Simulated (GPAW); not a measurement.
**A GW run on CdS (honeycomb monolayer) in GPAW, with inputs changed**

A base run on CdS (honeycomb monolayer), then changed inputs.

Program: GPAW 26.7.0. Level of theory: LDA and many-body steps on it, plane waves. Results are calculated unless marked as measured.

## 1. The structure

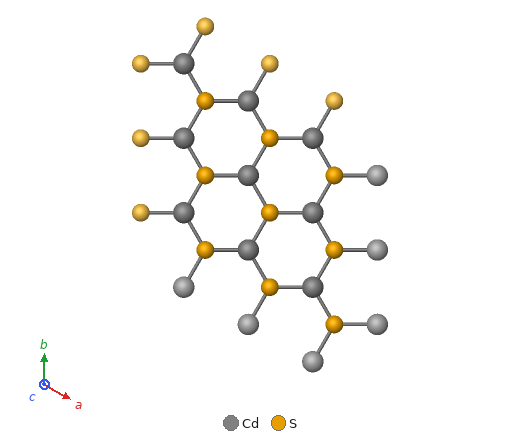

The starting structure, seen from above (cadmium grey, sulfur orange). 3×3×1 cells are drawn. Some periodic images of atoms are drawn too.

The cell holds 2 atoms: 1 Cd and 1 S. Its edges and angles: a = 4.136 Å, b = 4.136 Å, c = 11.400 Å, α = 90.0°, β = 90.0°, γ = 120.0°. Vacuum lies along c.

Coordinates:

```cif
data_structure
_symmetry_space_group_name_H-M 'P 1'
_symmetry_Int_Tables_number 1
_cell_length_a 4.1358
_cell_length_b 4.1358
_cell_length_c 11.4000
_cell_angle_alpha 90.000
_cell_angle_beta 90.000
_cell_angle_gamma 120.000
_cell_volume 168.87
loop_
_atom_site_label
_atom_site_type_symbol
_atom_site_fract_x
_atom_site_fract_y
_atom_site_fract_z
_atom_site_occupancy
Cd1 Cd 0.33333 0.66667 0.49834 1
S2 S 0.66667 0.33333 0.50164 1
```

The structure was relaxed with LDA. The runs that relaxed it are not among those shown.

## 2. Base

This step: GPAW 26.7.0; G0W0 on LDA, plane waves, PAW.

Now the one-shot GW correction: screening in the RPA, then the self-energy of the levels asked for.

run.py

```python
import json
import numpy as np
from gpaw.mpi import world
from gpaw.response.g0w0 import G0W0

gw = G0W0('full.gpw',
    filename='gw',
    kpts=[0],
    bands=(7, 11),
    ecut=40,
    nbands=97,
    truncation='2D',
    integrate_gamma='sphere',
    q0_correction=True,
    frequencies={'type': 'nonlinear', 'domega0': 0.15, 'omega2': 15.0},
    eta=0.1,
    nblocksmax=True)
gw.calculate()
res = {mode: {k: v for k, v in r.items() if k != 'sigma_eskwn'}
       for mode, r in gw.all_results.items()}

if world.rank == 0:
    with open('result.json', 'w') as f:
        json.dump(res, f, default=lambda x: x.tolist())
```

Started as:

```bash
mpirun -n 8 gpaw python run.py
```

Numbers of over 12 decimals in the logs are rounded to 6 here.

Log:

```text
Using integrator: PointIntegrator
NonLinearFrequencyDescriptor(from 0.000 to 53.527 eV, 145 points)
Nonperiodic BCs:  [False False  True]
Using integrator: PointIntegrator
NonLinearFrequencyDescriptor(from 0.000 to 53.527 eV, 145 points)
Nonperiodic BCs:  [False False  True]
Applying analytical 2D correction to W:
    Evaluating Gamma point contribution to W on a 17x17x1 grid
  ___  _ _ _
 |   || | | |
 | | || | | |
 |__ ||_____|
 |___|

BZ k-points: Symmetries present (total): 6

  [... matrices ...]
36 k-points: 6 x 6 x 1 Monkhorst-Pack grid + [1/12,1/12,0.000000]
7 k-points in the irreducible part of the Brillouin zone
       k-points in crystal coordinates                weights
   0:     0.00000000    0.00000000    0.00000000          1/36
   1:     0.16666667    0.00000000    0.00000000          6/36
   2:     0.33333333   -0.16666667    0.00000000          6/36
   3:     0.33333333    0.00000000    0.00000000          6/36
   4:     0.33333333    0.33333333    0.00000000          2/36
   5:     0.50000000    0.33333333    0.00000000         12/36
   6:     0.50000000    0.50000000    0.00000000          3/36

Distributing spins, k-points and bands (1 x 1 x 4) over 1 process
Number of blocks: 8

Quasi particle states:
k-points (IBZ indices): [0]
Band range: (7, 11)
  [... matrices ...]
Computational parameters:
Plane wave cut-off: 40 eV
Number of bands: 97
Coulomb cutoff: 2D
Broadening: 0.1 eV

fxc modes: GW
Kernel: RPA
Using full-frequency real axis integration
Summing all q:

Calculating screened Coulomb potential
2D Coulomb truncation
NonLinearFrequencyDescriptor(from 0.000 to 53.527 eV, 145 points)
Removing empty qpoint cache files...

Calculating chi0 body with:
    Ground state adapter containing:
    Number of spins: 1
    Number of kpoints: 36
    Number of irreducible kpoints: 7
    Number of completely occupied states: 9
    Number of partially occupied states: 9
    Occupied states memory: 3.391479 M / cpu

    Linear response parametrization:
    q_c: [1.3877787807814457e-17, 1.3877787807814457e-17, 0.0]
    Number of frequency points: 145
    Planewave cutoff: 40.0
    Number of bands: 97
    Number of planewaves: 95
    Broadening (eta): 0.1
    comm.size: 8
    kncomm.size: 1
    blockcomm.size: 8

    Memory estimate of potentially large arrays:
        chi0_wGG: 2.496004 M / cpu
Integrating chi0 body.

Symmetries of q_c:
    Direct symmetries (Uq -> q): 6
    Indirect symmetries (TUq -> q): 6
In total 12 allowed symmetries.

  [... matrices ...]
7 groups of equivalent kpoints. 80.555556% reduction.

Integral kind: spectral function
Integrating chi0 head and wings.

Symmetries of q_c:
    Direct symmetries (Uq -> q): 6
    Indirect symmetries (TUq -> q): 6
In total 12 allowed symmetries.

  [... matrices ...]
7 groups of equivalent kpoints. 80.555556% reduction.

Integral kind: spectral function wings

Calculating chi0 body with:
    Ground state adapter containing:
    Number of spins: 1
    Number of kpoints: 36
    Number of irreducible kpoints: 7
    Number of completely occupied states: 9
    Number of partially occupied states: 9
[... the further q-points ...]

Results:
f:      Occupation numbers
eps:     KS-eigenvalues [eV]
vxc:     KS vxc [eV]
exx:     Exact exchange [eV]
sigma:   Self-energies [eV]
dsigma:  Self-energy derivatives
Z:       Renormalization factors
qp:      QP-energies [eV]

k-point 0 (0): (0.000, 0.000, 0.000)                GW
band       f     eps     vxc     exx   sigma  dsigma       Z      qp
                                                                   GW
   7   1.000  -3.239 -18.973 -21.512   1.821  -0.325   0.755  -3.781
   8   1.000  -3.239 -18.973 -21.512   1.821  -0.325   0.755  -3.781
   9   0.000  -1.657 -12.814  -8.533  -2.355  -0.285   0.778  -0.159
  10   0.000   2.020  -4.514  -2.208  -1.596  -0.215   0.823   2.604
```

The job ended after 19 s (8 MPI ranks of Arm Neoverse V1, shared host; peak memory 2.4 GiB).

Numbers from this step:

```
G0W0 gap on the points computed              : 3.623 eV
least direct G0W0 gap on the computed points : 3.623 eV
Z at the valence top                         : 0.7547
Z at the conduction bottom                   : 0.7781
starting gap on the mesh                     : 1.582 eV
k of the valence top                         : 0, 0, 0
k of the conduction bottom                   : 0, 0, 0
```

The gap on the mesh goes from 1.58 eV to 3.62 eV, a correction of +2.04 eV.

## 3. Low response cutoff

Edit run.py of step 2 so:

```diff
@@ -9,3 +9,3 @@
     bands=(7, 11),
-    ecut=40,
+    ecut=30,
     nbands=97,
```

Started as:

```bash
mpirun -n 8 gpaw python run.py
```

Log:

```text
Using integrator: PointIntegrator
NonLinearFrequencyDescriptor(from 0.000 to 53.527 eV, 145 points)
Nonperiodic BCs:  [False False  True]
Using integrator: PointIntegrator
NonLinearFrequencyDescriptor(from 0.000 to 53.527 eV, 145 points)
Nonperiodic BCs:  [False False  True]
Applying analytical 2D correction to W:
    Evaluating Gamma point contribution to W on a 17x17x1 grid
  ___  _ _ _
 |   || | | |
 | | || | | |
 |__ ||_____|
 |___|

BZ k-points: Symmetries present (total): 6

  [... matrices ...]
36 k-points: 6 x 6 x 1 Monkhorst-Pack grid + [1/12,1/12,0.000000]
7 k-points in the irreducible part of the Brillouin zone
       k-points in crystal coordinates                weights
   0:     0.00000000    0.00000000    0.00000000          1/36
   1:     0.16666667    0.00000000    0.00000000          6/36
   2:     0.33333333   -0.16666667    0.00000000          6/36
   3:     0.33333333    0.00000000    0.00000000          6/36
   4:     0.33333333    0.33333333    0.00000000          2/36
   5:     0.50000000    0.33333333    0.00000000         12/36
   6:     0.50000000    0.50000000    0.00000000          3/36

Distributing spins, k-points and bands (1 x 1 x 4) over 1 process
Number of blocks: 8

Quasi particle states:
k-points (IBZ indices): [0]
Band range: (7, 11)
  [... matrices ...]
Computational parameters:
Plane wave cut-off: 30 eV
Number of bands: 97
Coulomb cutoff: 2D
Broadening: 0.1 eV

fxc modes: GW
Kernel: RPA
Using full-frequency real axis integration
Summing all q:

Calculating screened Coulomb potential
2D Coulomb truncation
NonLinearFrequencyDescriptor(from 0.000 to 53.527 eV, 145 points)
Removing empty qpoint cache files...

Calculating chi0 body with:
    Ground state adapter containing:
    Number of spins: 1
    Number of kpoints: 36
    Number of irreducible kpoints: 7
    Number of completely occupied states: 9
    Number of partially occupied states: 9
    Occupied states memory: 3.391479 M / cpu

    Linear response parametrization:
    q_c: [1.3877787807814457e-17, 1.3877787807814457e-17, 0.0]
    Number of frequency points: 145
    Planewave cutoff: 30.0
    Number of bands: 97
    Number of planewaves: 53
    Broadening (eta): 0.1
    comm.size: 8
    kncomm.size: 1
    blockcomm.size: 8

    Memory estimate of potentially large arrays:
        chi0_wGG: 0.776873 M / cpu
Integrating chi0 body.

Symmetries of q_c:
    Direct symmetries (Uq -> q): 6
    Indirect symmetries (TUq -> q): 6
In total 12 allowed symmetries.

  [... matrices ...]
7 groups of equivalent kpoints. 80.555556% reduction.

Integral kind: spectral function
Integrating chi0 head and wings.

Symmetries of q_c:
    Direct symmetries (Uq -> q): 6
    Indirect symmetries (TUq -> q): 6
In total 12 allowed symmetries.

  [... matrices ...]
7 groups of equivalent kpoints. 80.555556% reduction.

Integral kind: spectral function wings

Calculating chi0 body with:
    Ground state adapter containing:
    Number of spins: 1
    Number of kpoints: 36
    Number of irreducible kpoints: 7
    Number of completely occupied states: 9
    Number of partially occupied states: 9
[... the further q-points ...]

Results:
f:      Occupation numbers
eps:     KS-eigenvalues [eV]
vxc:     KS vxc [eV]
exx:     Exact exchange [eV]
sigma:   Self-energies [eV]
dsigma:  Self-energy derivatives
Z:       Renormalization factors
qp:      QP-energies [eV]

k-point 0 (0): (0.000, 0.000, 0.000)                GW
band       f     eps     vxc     exx   sigma  dsigma       Z      qp
                                                                   GW
   7   1.000  -3.239 -18.973 -21.512   1.855  -0.317   0.759  -3.758
   8   1.000  -3.239 -18.973 -21.512   1.855  -0.317   0.759  -3.758
   9   0.000  -1.657 -12.814  -8.533  -2.374  -0.283   0.779  -0.171
  10   0.000   2.020  -4.514  -2.208  -1.602  -0.213   0.825   2.601
```

Wall time 18 s (8 MPI ranks); peak memory 2.3 GiB.

This step gave:

| Item | Value |
| --- | --- |
| G0W0 gap on the points computed | 3.587 eV |
| least direct G0W0 gap on the computed points | 3.587 eV |
| Z at the valence top | 0.7593 |
| Z at the conduction bottom | 0.7794 |
| starting gap on the mesh | 1.582 eV |
| k of the valence top | 0, 0, 0 |
| k of the conduction bottom | 0, 0, 0 |

## 4. Wider window of levels

Edit run.py of step 3 so:

```diff
@@ -8,4 +8,4 @@
     kpts=[0],
-    bands=(7, 11),
-    ecut=30,
+    bands=(3, 13),
+    ecut=40,
     nbands=97,
```

Started as:

```bash
mpirun -n 8 gpaw python run.py
```

Log:

```text
Using integrator: PointIntegrator
NonLinearFrequencyDescriptor(from 0.000 to 53.527 eV, 145 points)
Nonperiodic BCs:  [False False  True]
Using integrator: PointIntegrator
NonLinearFrequencyDescriptor(from 0.000 to 53.527 eV, 145 points)
Nonperiodic BCs:  [False False  True]
Applying analytical 2D correction to W:
    Evaluating Gamma point contribution to W on a 17x17x1 grid
  ___  _ _ _
 |   || | | |
 | | || | | |
 |__ ||_____|
 |___|

BZ k-points: Symmetries present (total): 6

  [... matrices ...]
36 k-points: 6 x 6 x 1 Monkhorst-Pack grid + [1/12,1/12,0.000000]
[...]
sigma:   Self-energies [eV]
dsigma:  Self-energy derivatives
Z:       Renormalization factors
qp:      QP-energies [eV]

k-point 0 (0): (0.000, 0.000, 0.000)                GW
band       f     eps     vxc     exx   sigma  dsigma       Z      qp
                                                                   GW
   3   1.000 -10.519 -30.838 -38.460   5.114  -0.409   0.710 -12.298
   4   1.000 -10.519 -30.838 -38.460   5.114  -0.409   0.710 -12.298
   5   1.000 -10.244 -30.019 -37.409   4.994  -0.423   0.703 -11.928
[...]
11   0.000   2.118  -5.127  -2.583  -1.721  -0.234   0.810   2.784
  12   0.000   3.551 -12.416  -7.150  -2.998  -0.351   0.740   5.230
```

It took 21 s on 8 MPI ranks; peak memory 2.4 GiB.

This step gave:

```yaml
g0w0_gap_on_the_points_computed: 3.623 eV
least_direct_g0w0_gap_on_the_computed_points: 3.623 eV
starting_gap_on_the_mesh: 1.582 eV
k_of_the_valence_top: 0, 0, 0
k_of_the_conduction_bottom: 0, 0, 0
```

Against G0W0 in GPAW (6×6×1 mesh, 97 bands, screening to 40 eV, full frequency, Hilbert transform), the gap moves by +0.000 eV.

## 5. Treatment of q = 0

Edit run.py of step 4 so:

```diff
@@ -8,3 +8,3 @@
     kpts=[0],
-    bands=(3, 13),
+    bands=(7, 11),
     ecut=40,
@@ -13,3 +13,3 @@
     integrate_gamma='sphere',
-    q0_correction=True,
+    q0_correction=False,
     frequencies={'type': 'nonlinear', 'domega0': 0.15, 'omega2': 15.0},
```

Started as:

```bash
mpirun -n 8 gpaw python run.py
```

Log:

```text
Using integrator: PointIntegrator
NonLinearFrequencyDescriptor(from 0.000 to 53.527 eV, 145 points)
Nonperiodic BCs:  [False False  True]
Using integrator: PointIntegrator
NonLinearFrequencyDescriptor(from 0.000 to 53.527 eV, 145 points)
Nonperiodic BCs:  [False False  True]
  ___  _ _ _
 |   || | | |
 | | || | | |
 |__ ||_____|
 |___|

BZ k-points: Symmetries present (total): 6

  [... matrices ...]
36 k-points: 6 x 6 x 1 Monkhorst-Pack grid + [1/12,1/12,0.000000]
7 k-points in the irreducible part of the Brillouin zone
[...]
Results:
f:      Occupation numbers
eps:     KS-eigenvalues [eV]
vxc:     KS vxc [eV]
exx:     Exact exchange [eV]
sigma:   Self-energies [eV]
dsigma:  Self-energy derivatives
Z:       Renormalization factors
qp:      QP-energies [eV]

k-point 0 (0): (0.000, 0.000, 0.000)                GW
band       f     eps     vxc     exx   sigma  dsigma       Z      qp
                                                                   GW
   7   1.000  -3.239 -18.973 -21.512   1.426  -0.236   0.809  -4.139
   8   1.000  -3.239 -18.973 -21.512   1.426  -0.236   0.809  -4.139
   9   0.000  -1.657 -12.814  -8.533  -1.961  -0.187   0.843   0.298
  10   0.000   2.020  -4.514  -2.208  -1.202  -0.116   0.896   3.009
```

Elapsed: 19 s, on 8 MPI ranks; peak memory 2.4 GiB; 2.5 min of CPU time.

This step gave:

- G0W0 gap on the points computed: 4.437 eV
- least direct G0W0 gap on the computed points: 4.437 eV
- starting gap on the mesh: 1.582 eV
- k of the valence top: 0, 0, 0
- k of the conduction bottom: 0, 0, 0

Against G0W0 in GPAW (6×6×1 mesh, 97 bands, screening to 40 eV, full frequency, Hilbert transform), the gap moves by +0.815 eV.

## 6. Fewer bands

Edit run.py of step 5 so:

```diff
@@ -10,6 +10,6 @@
     ecut=40,
-    nbands=97,
+    nbands=13,
     truncation='2D',
     integrate_gamma='sphere',
-    q0_correction=False,
+    q0_correction=True,
     frequencies={'type': 'nonlinear', 'domega0': 0.15, 'omega2': 15.0},
```

Started as:

```bash
mpirun -n 8 gpaw python run.py
```

Log:

```text
Using integrator: PointIntegrator
NonLinearFrequencyDescriptor(from 0.000 to 20.038 eV, 87 points)
Nonperiodic BCs:  [False False  True]
Using integrator: PointIntegrator
NonLinearFrequencyDescriptor(from 0.000 to 20.038 eV, 87 points)
Nonperiodic BCs:  [False False  True]
Applying analytical 2D correction to W:
    Evaluating Gamma point contribution to W on a 17x17x1 grid
  ___  _ _ _
 |   || | | |
 | | || | | |
 |__ ||_____|
 |___|

BZ k-points: Symmetries present (total): 6

  [... matrices ...]
36 k-points: 6 x 6 x 1 Monkhorst-Pack grid + [1/12,1/12,0.000000]
7 k-points in the irreducible part of the Brillouin zone
       k-points in crystal coordinates                weights
   0:     0.00000000    0.00000000    0.00000000          1/36
   1:     0.16666667    0.00000000    0.00000000          6/36
   2:     0.33333333   -0.16666667    0.00000000          6/36
   3:     0.33333333    0.00000000    0.00000000          6/36
   4:     0.33333333    0.33333333    0.00000000          2/36
   5:     0.50000000    0.33333333    0.00000000         12/36
   6:     0.50000000    0.50000000    0.00000000          3/36

Distributing spins, k-points and bands (1 x 1 x 4) over 1 process
Number of blocks: 8

Quasi particle states:
k-points (IBZ indices): [0]
Band range: (7, 11)
  [... matrices ...]
Computational parameters:
Plane wave cut-off: 40 eV
Number of bands: 13
Coulomb cutoff: 2D
Broadening: 0.1 eV

fxc modes: GW
Kernel: RPA
Using full-frequency real axis integration
Summing all q:

Calculating screened Coulomb potential
2D Coulomb truncation
NonLinearFrequencyDescriptor(from 0.000 to 20.038 eV, 87 points)
Removing empty qpoint cache files...

Calculating chi0 body with:
    Ground state adapter containing:
    Number of spins: 1
    Number of kpoints: 36
    Number of irreducible kpoints: 7
    Number of completely occupied states: 9
    Number of partially occupied states: 9
    Occupied states memory: 3.391479 M / cpu

    Linear response parametrization:
    q_c: [1.3877787807814457e-17, 1.3877787807814457e-17, 0.0]
    Number of frequency points: 87
    Planewave cutoff: 40.0
    Number of bands: 13
    Number of planewaves: 95
    Broadening (eta): 0.1
    comm.size: 8
    kncomm.size: 1
    blockcomm.size: 8

    Memory estimate of potentially large arrays:
        chi0_wGG: 1.497602 M / cpu
Integrating chi0 body.

Symmetries of q_c:
    Direct symmetries (Uq -> q): 6
    Indirect symmetries (TUq -> q): 6
In total 12 allowed symmetries.

  [... matrices ...]
7 groups of equivalent kpoints. 80.555556% reduction.

Integral kind: spectral function
Integrating chi0 head and wings.

Symmetries of q_c:
    Direct symmetries (Uq -> q): 6
    Indirect symmetries (TUq -> q): 6
In total 12 allowed symmetries.

  [... matrices ...]
7 groups of equivalent kpoints. 80.555556% reduction.

Integral kind: spectral function wings

Calculating chi0 body with:
    Ground state adapter containing:
    Number of spins: 1
    Number of kpoints: 36
    Number of irreducible kpoints: 7
    Number of completely occupied states: 9
    Number of partially occupied states: 9
[... the further q-points ...]

Results:
f:      Occupation numbers
eps:     KS-eigenvalues [eV]
vxc:     KS vxc [eV]
exx:     Exact exchange [eV]
sigma:   Self-energies [eV]
dsigma:  Self-energy derivatives
Z:       Renormalization factors
qp:      QP-energies [eV]

k-point 0 (0): (0.000, 0.000, 0.000)                GW
band       f     eps     vxc     exx   sigma  dsigma       Z      qp
                                                                   GW
   7   1.000  -3.239 -18.973 -21.512   2.310  -0.315   0.761  -3.413
   8   1.000  -3.239 -18.973 -21.512   2.310  -0.315   0.761  -3.414
   9   0.000  -1.657 -12.814  -8.533  -1.153  -0.259   0.794   0.827
  10   0.000   2.020  -4.514  -2.208  -0.944  -0.205   0.830   3.151
```

The job ended after 9.3 s (8 MPI ranks; peak memory 2.2 GiB).

This step gave:

```yaml
g0w0_gap_on_the_points_computed: 4.240 eV
least_direct_g0w0_gap_on_the_computed_points: 4.240 eV
z_at_the_valence_top: 0.7605
z_at_the_conduction_bottom: 0.7940
starting_gap_on_the_mesh: 1.582 eV
k_of_the_valence_top: 0, 0, 0
k_of_the_conduction_bottom: 0, 0, 0
```

[end of part 1 of 2]

[Paths, hosts, dates, memory and timing lines, banners, echoed tables and standing remarks are left out of the program output.]

[Logs are printed without paths, hosts, clocks, repeated set-up lines and the standing remarks that a program may print on its own settings, such as how far it seeks lower states.]

[Runs of the session that timed out or met a known fault of the program may be left out.]

[Hosts, paths, dates, database ids (printed as entryN), source tags and the programs' standing remarks are cut or masked in the printed files.]
